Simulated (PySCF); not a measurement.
**SnH: the SCF solver's settings**

Aim: find out which solver settings change the answer for SnH.

Program: PySCF 2.14.0. Level of theory: method and basis as typed in the scripts. These are calculated values, not measurements.

5 further runs of the same task are left out: 1 for a known fault of the program, 4 that didn't finish.

## (1) The system as given

SnH: 2 atoms, charge 0, spin multiplicity 2.

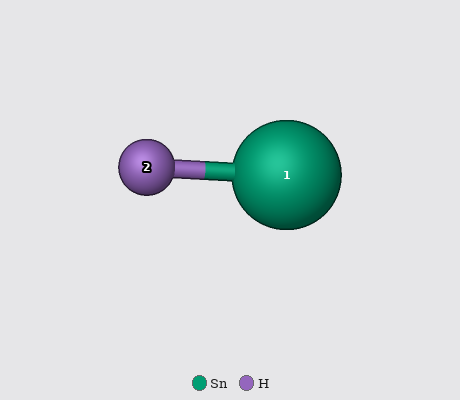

Start geometry, drawn with tin teal, hydrogen purple; atoms are numbered from 1 in the order of the file.

## (2) The run that the others are compared with

Contents of input.py:

```python
from pyscf import gto, scf, mcscf, mrpt

mol = gto.M(
    atom='Sn 0 0 0; H 0 0 1.503',
    basis='def2-svp',
    ecp={'Sn': 'def2-svp'},
    charge=0,
    spin=1,
    verbose=4,
)
mf = scf.ROHF(mol)
mf.kernel()
mc = mcscf.CASSCF(mf, 6, 7)
mc.kernel()
mc.analyze()
mrpt.NEVPT(mc).kernel()
mf.dip_moment()
print('orbital energies (hartree):', mf.mo_energy[..., max(0, mol.nelec[1]-3):mol.nelec[0]+3].round(4))
```

Command:

```bash
OMP_NUM_THREADS=1 python input.py
```

The log of this run is left out.

In short: E(SCF) = -213.871102 Eh, 8 cycles, E(CAS) − E(SCF) = -0.02813 Eh, NEVPT2 = -0.07515 Eh, μ = 0.68 D (of the SCF density).

The bond length is a typed value, not an optimised one.

## (3) Initial guess atom

Variant 1 changes initial guess: minao → atom.

Edit input.py of step 2 so:

```diff
@@ -11,2 +11,3 @@
 mf = scf.ROHF(mol)
+mf.init_guess = 'atom'
 mf.kernel()
```

Command:

```bash
OMP_NUM_THREADS=1 python input.py
```

Standard output:

```text
PySCF version 2.14.0

[INPUT] verbose = 4
[INPUT] num. atoms = 2
[INPUT] num. electrons = 23
[INPUT] charge = 0
[INPUT] spin (= nelec alpha-beta = 2S) = 1
[INPUT] symmetry False subgroup None
[INPUT] Mole.unit = angstrom
[INPUT] Symbol           X                Y                Z      unit          X                Y                Z       unit  Magmom
[INPUT]  1 Sn     0.000000000000   0.000000000000   0.000000000000 AA    0.000000000000   0.000000000000   0.000000000000 Bohr   0.0
[INPUT]  2 H      0.000000000000   0.000000000000   1.503000000000 AA    0.000000000000   0.000000000000   2.840258365221 Bohr   0.0

nuclear repulsion = 7.74577421173653
number of shells = 13
number of NR pGTOs = 68
number of NR cGTOs = 31
basis = def2-svp
ecp = {'Sn': 'def2-svp'}

******** <class 'pyscf.scf.rohf.ROHF'> ********
method = ROHF
initial guess = atom
damping factor = 0
level_shift factor = 0
DIIS = <class 'pyscf.scf.diis.CDIIS'>
diis_start_cycle = 1
diis_space = 8
diis_damp = 0
SCF conv_tol = 1e-09
SCF conv_tol_grad = None
SCF max_cycles = 50
direct_scf = True
direct_scf_tol = 1e-13
num. doubly occ = 11  num. singly occ = 1
Set gradient conv threshold to 3.16228e-05
Initial guess from the superposition of atomic densities.
Spherically averaged atomic HF for {'Sn', 'H'}

******** <class 'pyscf.scf.atom_hf.AtomSphAverageRHF'> ********
method = AtomSphAverageRHF
initial guess = minao
damping factor = 0
level_shift factor = 0
DIIS = <class 'pyscf.scf.diis.CDIIS'>
diis_start_cycle = 1
diis_space = 8
diis_damp = 0
SCF conv_tol = 1e-09
SCF conv_tol_grad = None
SCF max_cycles = 50
direct_scf = True
direct_scf_tol = 1e-13
atom = Sn
Set gradient conv threshold to 3.16228e-05
Initial guess from minao.
init E= -190.097713769645
cycle= 1 E= -212.739080030751  delta_E= -22.6  |g|=    0  |ddm|= 5.67
cycle= 2 E= -213.109727337968  delta_E= -0.371  |g|=    0  |ddm|= 2.81
cycle= 3 E= -213.141095929743  delta_E= -0.0314  |g|=    0  |ddm|= 0.443
cycle= 4 E= -213.141185941267  delta_E= -9e-05  |g|=    0  |ddm|= 0.0617
cycle= 5 E= -213.141193003465  delta_E= -7.06e-06  |g|=    0  |ddm|= 0.02
cycle= 6 E= -213.141193023993  delta_E= -2.05e-08  |g|=    0  |ddm|= 0.00118
cycle= 7 E= -213.141193024019  delta_E= -2.68e-11  |g|=    0  |ddm|= 2.38e-05
Extra cycle  E= -213.14119302402  delta_E= -2.27e-13  |g|=    0  |ddm|= 2.16e-06
Atomic HF for atom  Sn  converged. SCF energy = -213.14119302402

******** 1 electron system ********
Atomic HF for atom  H  converged. SCF energy = -0.499278405714347

init E= -213.793437566568

WARN: HOMO -0.0892914592917744 >= LUMO -0.0892914592917783

cycle= 1 E= -213.864623290591  delta_E= -0.0712  |g|= 0.0957  |ddm|= 0.959
  HOMO = -0.112291572525509  LUMO = -0.00905406682251453  gap/eV = 2.80924
cycle= 2 E= -213.870682917427  delta_E= -0.00606  |g|= 0.026  |ddm|= 0.192
  HOMO = -0.0992578408242286  LUMO = 0.00199565408457136  gap/eV = 2.75525
cycle= 3 E= -213.871081452822  delta_E= -0.000399  |g|= 0.00804  |ddm|= 0.0664
  HOMO = -0.100301350607067  LUMO = 0.00109676077031651  gap/eV = 2.75918
cycle= 4 E= -213.871100473004  delta_E= -1.9e-05  |g|= 0.00137  |ddm|= 0.0119
  HOMO = -0.100647510241095  LUMO = 0.000763879280651025  gap/eV = 2.75954
cycle= 5 E= -213.871102190677  delta_E= -1.72e-06  |g|= 0.000308  |ddm|= 0.00565
  HOMO = -0.100711750954466  LUMO = 0.000711589384806643  gap/eV = 2.75987
cycle= 6 E= -213.871102287719  delta_E= -9.7e-08  |g|= 2.55e-05  |ddm|= 0.00169
  HOMO = -0.100710469366481  LUMO = 0.000711799271412517  gap/eV = 2.75984
cycle= 7 E= -213.87110228826  delta_E= -5.42e-10  |g|= 2.36e-06  |ddm|= 0.000111
  HOMO = -0.100710286713695  LUMO = 0.000712128488953745  gap/eV = 2.75984
Extra cycle  E= -213.871102288264  delta_E= -3.33e-12  |g|= 6.53e-07  |ddm|= 4.18e-06
converged SCF energy = -213.871102288264

******** <class 'pyscf.mcscf.mc1step.CASSCF'> ********
CAS (4e+3e, 6o), ncore = 8, nvir = 17
max_cycle_macro = 50
max_cycle_micro = 4
conv_tol = 1e-07
conv_tol_grad = None
orbital rotation max_stepsize = 0.02
orbital rotation threshold for CI restart = 0.01
augmented hessian ah_max_cycle = 30
augmented hessian ah_conv_tol = 1e-12
augmented hessian ah_linear dependence = 1e-14
augmented hessian ah_level shift = 1e-08
augmented hessian ah_start_tol = 2.5
augmented hessian ah_start_cycle = 3
augmented hessian ah_grad_trust_region = 3
kf_trust_region = 3
kf_interval = 4
ci_response_space = 4
ci_grad_trust_region = 3
with_dep4 0
natorb = False
canonicalization = True
sorting_mo_energy = False
ao2mo_level = 2
internal_rotation = False
******** <class 'pyscf.fci.direct_spin1.FCISolver'> ********
max. cycles = 50
conv_tol = 1e-08
davidson only = False
linear dependence = 1e-12
level shift = 0.001
max iter space = 12
nroots = 1
pspace_size = 400
spin = None
CASCI E = -213.879873963745  S^2 = 0.7500000
Set conv_tol_grad to 0.000316228
macro iter   1 ( 21 JK    4 micro), CASSCF E = -213.895274743461  dE = -1.54007797e-02  S^2 = 0.7500000
               |grad[o]|=0.0162  |grad[c]|=0.0209  |ddm|=0.0529  |maxRot[o]|=0.298
macro iter   2 ( 21 JK    4 micro), CASSCF E = -213.899093909926  dE = -3.81916647e-03  S^2 = 0.7500000
               |grad[o]|=0.0177  |grad[c]|=0.0111  |ddm|=0.0069  |maxRot[o]|=0.242
macro iter   3 ( 18 JK    4 micro), CASSCF E = -213.899230133140  dE = -1.36223213e-04  S^2 = 0.7500000
               |grad[o]|=0.00267  |grad[c]|=0.00128  |ddm|=0.00412  |maxRot[o]|=0.0612
macro iter   4 (  6 JK    2 micro), CASSCF E = -213.899234773826  dE = -4.64068665e-06  S^2 = 0.7500000
               |grad[o]|=0.000801  |grad[c]|=0.00224  |ddm|=0.000463  |maxRot[o]|= 0.05
macro iter   5 (  3 JK    1 micro), CASSCF E = -213.899235607908  dE = -8.34081305e-07  S^2 = 0.7500000
               |grad[o]|=0.000305  |grad[c]|=0.000521  |ddm|=0.000315  |maxRot[o]|=0.0163
macro iter   6 (  3 JK    1 micro), CASSCF E = -213.899235703041  dE = -9.51330037e-08  S^2 = 0.7500000
               |grad[o]|=0.000114  |grad[c]|=0.000172  |ddm|=0.000129  |maxRot[o]|=0.0013
1-step CASSCF converged in   6 macro ( 72 JK  16 micro) steps
CASSCF canonicalization
Density matrix diagonal elements [1.99989449 1.97822603 1.9483278  1.00007976 0.05213188 0.02134006]
CASSCF energy = -213.899235703041
CASCI E = -213.899235703041  E(CI) = -12.7771271971087  S^2 = 0.7500000
Natural occ [1.99989485 1.98267605 1.94403121 1.00007939 0.05213188 0.02118661]
Natural orbital (expansion on meta-Lowdin AOs) in CAS space
               #1        #2        #3        #4        #5
0 Sn 4s          0.00000   0.01223   0.02021   0.00000  -0.00000
0 Sn 5s         -0.00000  -0.47718  -0.84522   0.00000   0.00000
0 Sn 6s         -0.00000   0.10715  -0.02610   0.00000   0.00000
0 Sn 7s          0.00000   0.00453   0.09423  -0.00000  -0.00000
0 Sn 4px        -0.00000  -0.01216  -0.00479  -0.00000  -0.00000
0 Sn 4py        -0.02494  -0.00000   0.00000   0.09938  -0.00207
0 Sn 4pz        -0.00042   0.00000  -0.00000   0.00166   0.12362
0 Sn 5px        -0.00000   0.13987  -0.12885   0.00000  -0.00000
0 Sn 5py        -0.05209  -0.00000  -0.00000  -0.04083   0.00084
0 Sn 5pz        -0.00087  -0.00000   0.00000  -0.00068  -0.05008
0 Sn 6px         0.00000   0.07897  -0.08186   0.00000  -0.00000
0 Sn 6py         0.00267   0.00000  -0.00000  -0.98938   0.01530
0 Sn 6pz        -0.00004   0.00000  -0.00000   0.01657   0.91354
0 Sn 7px         0.00000   0.18364  -0.27095  -0.00000  -0.00000
0 Sn 7py        -0.00143  -0.00000   0.00000   0.00223   0.00423
0 Sn 7pz        -0.00002  -0.00000   0.00000   0.00004  -0.25289
0 Sn 4dxy        0.01566   0.00000  -0.00000  -0.00022   0.09439
0 Sn 4dyz       -0.00000  -0.08620   0.01871  -0.00000  -0.00000
0 Sn 4dz^2      -0.93549  -0.00000   0.00000   0.01286   0.00158
0 Sn 4dxz       -0.00000   0.03067   0.06733   0.00000  -0.00000
0 Sn 4dx2-y2    -0.00000  -0.00104  -0.00257   0.00000   0.00000
0 Sn 5dxy        0.00564   0.00000  -0.00000   0.00034  -0.27182
0 Sn 5dyz       -0.00000  -0.02454   0.02700   0.00000   0.00000
0 Sn 5dz^2      -0.33702  -0.00000   0.00000  -0.02033  -0.00455
0 Sn 5dxz       -0.00000   0.00687   0.03855   0.00000   0.00000
0 Sn 5dx2-y2     0.00000   0.00016  -0.00037  -0.00000   0.00000
1 H 1s          -0.00000   0.82764  -0.38385   0.00000   0.00000
1 H 2s          -0.00000   0.02909  -0.14103  -0.00000  -0.00000
1 H 2px          0.08746   0.00000   0.00000   0.09344  -0.00042
1 H 2py          0.00146   0.00000  -0.00000   0.00156   0.02514
1 H 2pz          0.00000  -0.07822   0.06749  -0.00000   0.00000
               #6
0 Sn 4s         -0.01325
0 Sn 5s          0.20297
0 Sn 6s         -0.06811
0 Sn 7s          0.01591
0 Sn 4px        -0.10023
0 Sn 4py        -0.00000
0 Sn 4pz        -0.00000
0 Sn 5px        -0.08266
0 Sn 5py         0.00000
0 Sn 5pz         0.00000
0 Sn 6px        -0.24577
0 Sn 6py         0.00000
0 Sn 6pz        -0.00000
0 Sn 7px        -0.67865
0 Sn 7py         0.00000
0 Sn 7pz         0.00000
0 Sn 4dxy       -0.00000
0 Sn 4dyz       -0.20031
0 Sn 4dz^2      -0.00000
0 Sn 4dxz       -0.02668
0 Sn 4dx2-y2    -0.00008
0 Sn 5dxy        0.00000
0 Sn 5dyz        0.05890
0 Sn 5dz^2       0.00000
0 Sn 5dxz        0.07403
0 Sn 5dx2-y2    -0.00263
1 H 1s           0.32163
1 H 2s          -0.50079
1 H 2px         -0.00000
1 H 2py         -0.00000
1 H 2pz          0.10886
<mo_coeff-mcscf|mo_coeff-hf>  1      1        0.99999952
<mo_coeff-mcscf|mo_coeff-hf>  2      2        0.99999974
<mo_coeff-mcscf|mo_coeff-hf>  3      4        0.99999801
<mo_coeff-mcscf|mo_coeff-hf>  4      3        0.99807734
<mo_coeff-mcscf|mo_coeff-hf>  5      6        0.99999999
<mo_coeff-mcscf|mo_coeff-hf>  6      7        0.99999740
<mo_coeff-mcscf|mo_coeff-hf>  7      5        0.99503281
<mo_coeff-mcscf|mo_coeff-hf>  8      8        0.99685078
<mo_coeff-mcscf|mo_coeff-hf>  9      9        0.99807727
<mo_coeff-mcscf|mo_coeff-hf>  10     10       0.99701302
<mo_coeff-mcscf|mo_coeff-hf>  11     11       0.99509031
<mo_coeff-mcscf|mo_coeff-hf>  12     12       0.99998134
<mo_coeff-mcscf|mo_coeff-hf>  13     13       0.87432787
<mo_coeff-mcscf|mo_coeff-hf>  14     14       0.68621117
<mo_coeff-mcscf|mo_coeff-hf>  14     23      -0.41279110
<mo_coeff-mcscf|mo_coeff-hf>  14     24       0.55311869
<mo_coeff-mcscf|mo_coeff-hf>  15     15       0.95320219
<mo_coeff-mcscf|mo_coeff-hf>  16     13      -0.45261200
<mo_coeff-mcscf|mo_coeff-hf>  16     17       0.84752545
<mo_coeff-mcscf|mo_coeff-hf>  17     16       0.93478453
<mo_coeff-mcscf|mo_coeff-hf>  18     18       0.99999506
<mo_coeff-mcscf|mo_coeff-hf>  19     19       0.90433699
<mo_coeff-mcscf|mo_coeff-hf>  20     14       0.50423038
<mo_coeff-mcscf|mo_coeff-hf>  20     21       0.44941345
<mo_coeff-mcscf|mo_coeff-hf>  20     23       0.59867378
<mo_coeff-mcscf|mo_coeff-hf>  21     20       0.99997995
<mo_coeff-mcscf|mo_coeff-hf>  22     22       0.99999999
<mo_coeff-mcscf|mo_coeff-hf>  23     21       0.88691722
<mo_coeff-mcscf|mo_coeff-hf>  24     23       0.55474541
<mo_coeff-mcscf|mo_coeff-hf>  24     24       0.78188760
<mo_coeff-mcscf|mo_coeff-hf>  25     25       0.99996590
<mo_coeff-mcscf|mo_coeff-hf>  26     26       0.99999974
<mo_coeff-mcscf|mo_coeff-hf>  27     27       0.99954455
<mo_coeff-mcscf|mo_coeff-hf>  28     28       0.99999890
<mo_coeff-mcscf|mo_coeff-hf>  29     29       1.00000000
<mo_coeff-mcscf|mo_coeff-hf>  30     30       0.99999905
<mo_coeff-mcscf|mo_coeff-hf>  31     31       0.99999998
** Largest CI components **
  [alpha occ-orbitals] [beta occ-orbitals]            CI coefficient
  [0 1 2 3]            [0 1 2]                         0.981157348623
  [0 1 3 4]            [0 1 4]                         0.126549730888
 ** Mulliken pop on meta-lowdin orthogonal AOs  **
 ** Mulliken pop  **
pop of  0 Sn 4s           1.79177
pop of  0 Sn 5s           1.85597
pop of  0 Sn 6s           0.09938
pop of  0 Sn 7s           0.14744
pop of  0 Sn 4px          0.02538
pop of  0 Sn 4py          0.40238
pop of  0 Sn 4pz          0.39231
pop of  0 Sn 5px          1.84774
pop of  0 Sn 5py          1.60889
pop of  0 Sn 5pz          1.60829
pop of  0 Sn 6px          0.15898
pop of  0 Sn 6py          0.97908
pop of  0 Sn 6pz          0.04391
pop of  0 Sn 7px          0.28860
pop of  0 Sn 7py          0.00017
pop of  0 Sn 7pz          0.00354
pop of  0 Sn 4dxy         1.75891
pop of  0 Sn 4dyz         1.77468
pop of  0 Sn 4dz^2        1.75670
pop of  0 Sn 4dxz         1.76008
pop of  0 Sn 4dx2-y2      1.99882
pop of  0 Sn 5dxy         0.23020
pop of  0 Sn 5dyz         0.14454
pop of  0 Sn 5dz^2        0.22842
pop of  0 Sn 5dxz         0.24004
pop of  0 Sn 5dx2-y2      0.00118
pop of  1 H 1s            1.71850
pop of  1 H 2s            0.05091
pop of  1 H 2px           0.02407
pop of  1 H 2py           0.01523
pop of  1 H 2pz           0.04388
 ** Mulliken atomic charges  **
charge of    0Sn =      0.85259
charge of    1H =     -0.85259
Mulliken spin population analysis on meta-Lowdin AOs:
 ** Mulliken pop on meta-lowdin orthogonal AOs  **
 ** Mulliken pop  **
pop of  0 Sn 4s           0.00002
pop of  0 Sn 5s           0.01084
pop of  0 Sn 6s           0.00041
pop of  0 Sn 7s          -0.00004
pop of  0 Sn 4px         -0.00007
pop of  0 Sn 4py          0.00986
pop of  0 Sn 4pz          0.00000
pop of  0 Sn 5px          0.00044
pop of  0 Sn 5py          0.00166
pop of  0 Sn 5pz          0.00000
pop of  0 Sn 6px          0.00077
pop of  0 Sn 6py          0.97683
pop of  0 Sn 6pz          0.00027
pop of  0 Sn 7px          0.00375
pop of  0 Sn 7py          0.00000
pop of  0 Sn 7pz          0.00000
pop of  0 Sn 4dxy         0.00000
pop of  0 Sn 4dyz        -0.00091
pop of  0 Sn 4dz^2        0.00019
pop of  0 Sn 4dxz         0.00010
pop of  0 Sn 4dx2-y2     -0.00000
pop of  0 Sn 5dxy         0.00000
pop of  0 Sn 5dyz         0.00005
pop of  0 Sn 5dz^2        0.00041
pop of  0 Sn 5dxz        -0.00009
pop of  0 Sn 5dx2-y2      0.00000
pop of  1 H 1s           -0.01309
pop of  1 H 2s           -0.00047
pop of  1 H 2px           0.00871
pop of  1 H 2py           0.00000
pop of  1 H 2pz           0.00035
 ** Mulliken atomic charges  **
charge of    0Sn =     20.99550
charge of    1H =      1.00450
spop of 0 Sn 4s         0.00002
spop of 0 Sn 5s         0.01084
spop of 0 Sn 6s         0.00041
spop of 0 Sn 7s        -0.00004
spop of 0 Sn 4px       -0.00007
spop of 0 Sn 4py        0.00986
spop of 0 Sn 4pz        0.00000
spop of 0 Sn 5px        0.00044
spop of 0 Sn 5py        0.00166
spop of 0 Sn 5pz        0.00000
spop of 0 Sn 6px        0.00077
spop of 0 Sn 6py        0.97683
spop of 0 Sn 6pz        0.00027
spop of 0 Sn 7px        0.00375
spop of 0 Sn 7py        0.00000
spop of 0 Sn 7pz        0.00000
spop of 0 Sn 4dxy       0.00000
spop of 0 Sn 4dyz      -0.00091
spop of 0 Sn 4dz^2      0.00019
spop of 0 Sn 4dxz       0.00010
spop of 0 Sn 4dx2-y2   -0.00000
spop of 0 Sn 5dxy       0.00000
spop of 0 Sn 5dyz       0.00005
spop of 0 Sn 5dz^2      0.00041
spop of 0 Sn 5dxz      -0.00009
spop of 0 Sn 5dx2-y2    0.00000
spop of 1 H 1s         -0.01309
spop of 1 H 2s         -0.00047
spop of 1 H 2px         0.00871
spop of 1 H 2py         0.00000
spop of 1 H 2pz         0.00035
Mulliken atomic spins:
spin of  0Sn =      1.00450
spin of  1H =     -0.00450

******** <class 'pyscf.mrpt.nevpt2.NEVPT'> ********
NEVPT2 (4e+3e, 6o), ncore = 8, nvir = 17
root = 0
Natural occ [1.99989485 1.98267605 1.94403121 1.00007939 0.05213188 0.02118661]
Natural orbital (expansion on meta-Lowdin AOs) in CAS space
               #1        #2        #3        #4        #5
0 Sn 4s          0.00000   0.01223   0.02021   0.00000  -0.00000
0 Sn 5s         -0.00000  -0.47718  -0.84522   0.00000   0.00000
0 Sn 6s         -0.00000   0.10715  -0.02610   0.00000   0.00000
0 Sn 7s          0.00000   0.00453   0.09423  -0.00000  -0.00000
0 Sn 4px        -0.00000  -0.01216  -0.00479  -0.00000  -0.00000
0 Sn 4py        -0.02494  -0.00000   0.00000   0.09938  -0.00207
0 Sn 4pz        -0.00042   0.00000  -0.00000   0.00166   0.12362
0 Sn 5px        -0.00000   0.13987  -0.12885   0.00000  -0.00000
0 Sn 5py        -0.05209  -0.00000  -0.00000  -0.04083   0.00084
0 Sn 5pz        -0.00087  -0.00000   0.00000  -0.00068  -0.05008
0 Sn 6px         0.00000   0.07897  -0.08186   0.00000  -0.00000
0 Sn 6py         0.00267   0.00000  -0.00000  -0.98938   0.01530
0 Sn 6pz        -0.00004   0.00000  -0.00000   0.01657   0.91354
0 Sn 7px         0.00000   0.18364  -0.27095  -0.00000  -0.00000
0 Sn 7py        -0.00143  -0.00000   0.00000   0.00223   0.00423
0 Sn 7pz        -0.00002  -0.00000   0.00000   0.00004  -0.25289
0 Sn 4dxy        0.01566   0.00000  -0.00000  -0.00022   0.09439
0 Sn 4dyz       -0.00000  -0.08620   0.01871  -0.00000  -0.00000
0 Sn 4dz^2      -0.93549  -0.00000   0.00000   0.01286   0.00158
0 Sn 4dxz       -0.00000   0.03067   0.06733   0.00000  -0.00000
0 Sn 4dx2-y2    -0.00000  -0.00104  -0.00257   0.00000   0.00000
0 Sn 5dxy        0.00564   0.00000  -0.00000   0.00034  -0.27182
0 Sn 5dyz       -0.00000  -0.02454   0.02700   0.00000   0.00000
0 Sn 5dz^2      -0.33702  -0.00000   0.00000  -0.02033  -0.00455
0 Sn 5dxz       -0.00000   0.00687   0.03855   0.00000   0.00000
0 Sn 5dx2-y2     0.00000   0.00016  -0.00037  -0.00000   0.00000
1 H 1s          -0.00000   0.82764  -0.38385   0.00000   0.00000
1 H 2s          -0.00000   0.02909  -0.14103  -0.00000  -0.00000
1 H 2px          0.08746   0.00000   0.00000   0.09344  -0.00042
1 H 2py          0.00146   0.00000  -0.00000   0.00156   0.02514
1 H 2pz          0.00000  -0.07822   0.06749  -0.00000   0.00000
               #6
0 Sn 4s         -0.01325
0 Sn 5s          0.20297
0 Sn 6s         -0.06811
0 Sn 7s          0.01591
0 Sn 4px        -0.10023
0 Sn 4py        -0.00000
0 Sn 4pz        -0.00000
0 Sn 5px        -0.08266
0 Sn 5py         0.00000
0 Sn 5pz         0.00000
0 Sn 6px        -0.24577
0 Sn 6py         0.00000
0 Sn 6pz        -0.00000
0 Sn 7px        -0.67865
0 Sn 7py         0.00000
0 Sn 7pz         0.00000
0 Sn 4dxy       -0.00000
0 Sn 4dyz       -0.20031
0 Sn 4dz^2      -0.00000
0 Sn 4dxz       -0.02668
0 Sn 4dx2-y2    -0.00008
0 Sn 5dxy        0.00000
0 Sn 5dyz        0.05890
0 Sn 5dz^2       0.00000
0 Sn 5dxz        0.07403
0 Sn 5dx2-y2    -0.00263
1 H 1s           0.32163
1 H 2s          -0.50079
1 H 2px         -0.00000
1 H 2py         -0.00000
1 H 2pz          0.10886
<CAS-nat-orb|mo-hf>  9      9        0.99807709
<CAS-nat-orb|mo-hf>  10     10       0.94021137
<CAS-nat-orb|mo-hf>  11     11       0.93840507
<CAS-nat-orb|mo-hf>  12     12       0.99998116
<CAS-nat-orb|mo-hf>  13     13       0.87432787
<CAS-nat-orb|mo-hf>  14     14       0.68615704
<CAS-nat-orb|mo-hf>  14     23      -0.41278783
<CAS-nat-orb|mo-hf>  14     24       0.55318219
Sr    (-1)',   E = -0.01700879421003
Si    (+1)',   E = -0.00076260934807
Sijrs (0)  ,   E = -0.01611402115193
Sijr  (+1) ,   E = -0.00464988861295
Srsi  (-1) ,   E = -0.01144499682518
Srs   (-2) ,   E = -0.01876064169709
Sij   (+2) ,   E = -0.00048763792727
Sir   (0)' ,   E = -0.00592479814602
Nevpt2 Energy = -0.075153387918547
Dipole moment(X, Y, Z, Debye):  0.00000,  0.00000,  0.68415
orbital energies (hartree): [-1.2953e+00 -6.1490e-01 -3.4580e-01 -1.0070e-01  7.0000e-04  1.6730e-01
  2.6700e-01]
```

Wall time 1.7 s (1 thread of Arm Neoverse V2, shared host).

This run: E(SCF) = -213.871102 Eh (no change), 7 cycles, E(CAS) − E(SCF) = -0.02813 Eh, NEVPT2 = -0.07515 Eh, μ = 0.68 D (of the SCF density).

Natural occupations of the active orbitals: 2.00, 1.98, 1.94, 1.00, 0.05, 0.02. All lie within 0.1 of a whole number.

[end of part 1 of 4]
